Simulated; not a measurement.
**Cl$_{2}$F$_{2}$Ge: density, localisation and related maps**

```xyz
5

Ge   -0.0281   -0.0492    0.0406
Cl    0.0075    0.0129    2.1413
F     1.5578   -0.0062   -0.5462
F    -0.7836    1.3456   -0.5465
Cl   -1.0063   -1.7437   -0.7274
```

Level of theory: RHF/def2-SVP.

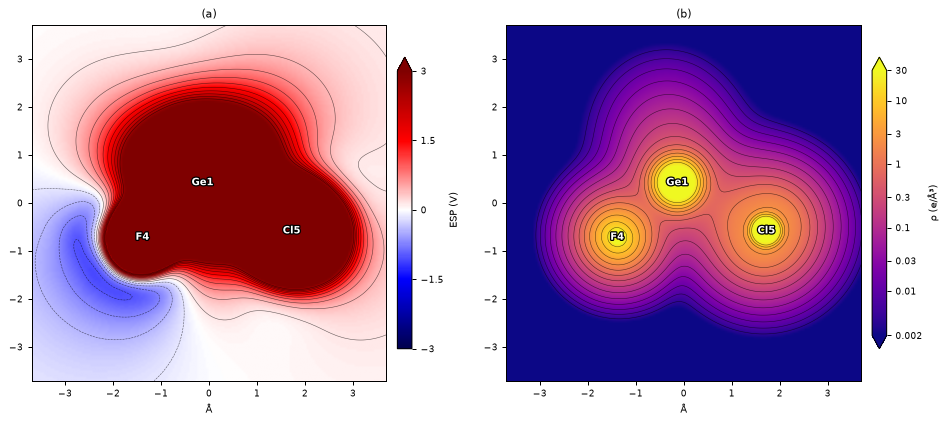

Figure 1. (a) molecular electrostatic potential; (b) total electron density on the plane of atoms F4, Ge1 and Cl5.

### Interpret the plot.

Atoms in the plane: Ge, F and Cl. Ge–F (1.69 Å): the density is about 1 e/Å³ at the midpoint. Ge–Cl (2.10 Å): the density is about 0.83 e/Å³ at the midpoint. In this plane, outside the dense part of the molecule, the potential is most negative (−1.1 V) near F4.

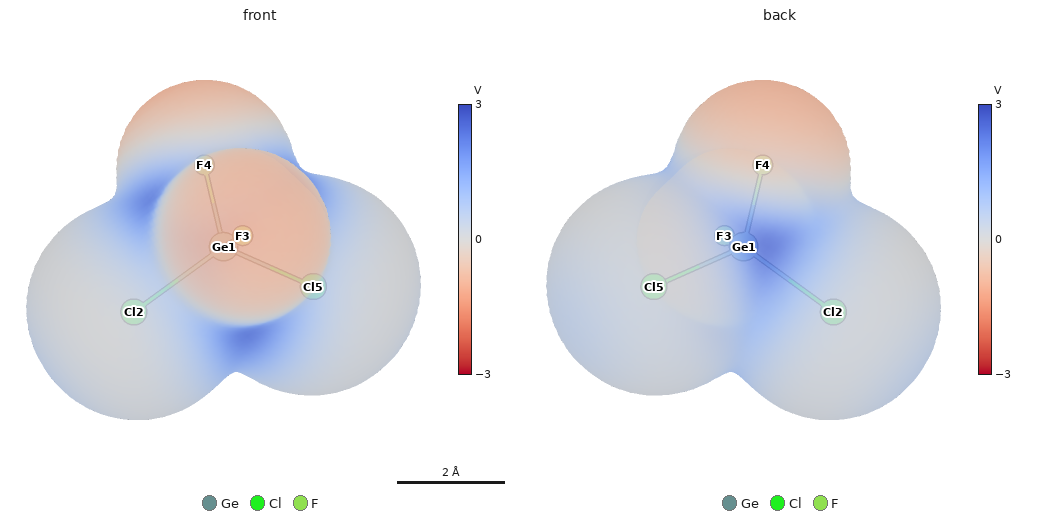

Figure 2. The electrostatic potential painted on the density surface at 0.001 e/bohr³, seen from the front and from behind; the colour scale runs from red (negative) to blue (positive).

### Where is the surface potential most negative and most positive?

The most negative region (about −0.9 V) lies over F3 and F4, the most positive (about +2.1 V) over Ge1.

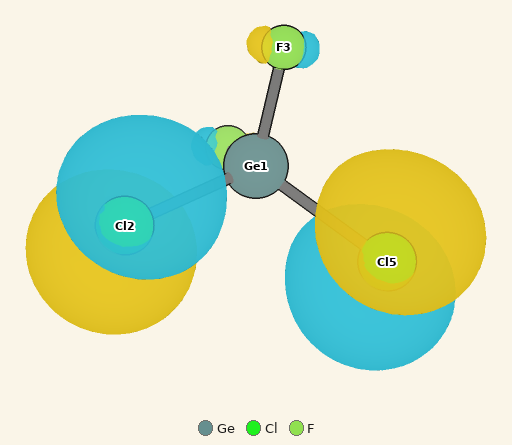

Figure 3. The HOMO−1 at ±0.1 Å⁻³ᐟ² (yellow and cyan are the two phases), seen at a tilt.

### Describe this orbital and give its energy.

By Hirshfeld shares it lies mainly on Cl2 (about 45 %) and Cl5 (about 45 %); largely a combination of lone pairs on Cl2 and Cl5. Its energy is −13.80 eV.

Time and hardware: the run behind this (5 atoms in its input) took 13 s on one thread of Arm Neoverse V1, with a peak memory of 0.21 GiB. The command was `dft run input.yaml --threads 1 --pin off --max-ram 2048MiB --backend cpu --events-out ev --progress --plain --runs-dir out`. The host was shared, and the program was a development build.
